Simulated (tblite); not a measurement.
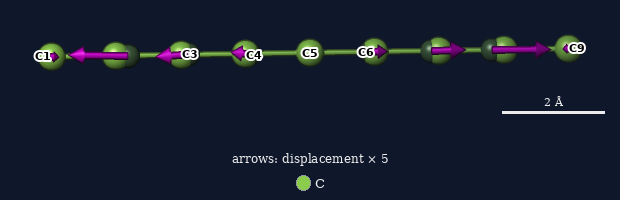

This is a relaxation of C9. The starting structure is drawn faded, the final one solid; purple arrows show the displacements, magnified 5 times. The two geometries are superimposed by the best rigid fit.

Style: ball-and-stick. Shown face on.

These are results of tblite 0.8.0, GFN2-xTB geometry optimisation, gas phase, not measurements. 

### What did the optimiser do to the structure, and how much energy did it gain?

The atom that moves furthest after the best rigid fit is a C atom (0.24 Å). Near-neighbour distances that change, for instance: C–C 1.553 → 1.273 Å, C–C 1.187 → 1.293 Å, C–C 1.195 → 1.267 Å. Over 15 geometry steps the energy falls by 107.0 kcal/mol. The run took 0.09 s on 1 thread of Arm Neoverse V1, with other jobs on the host.
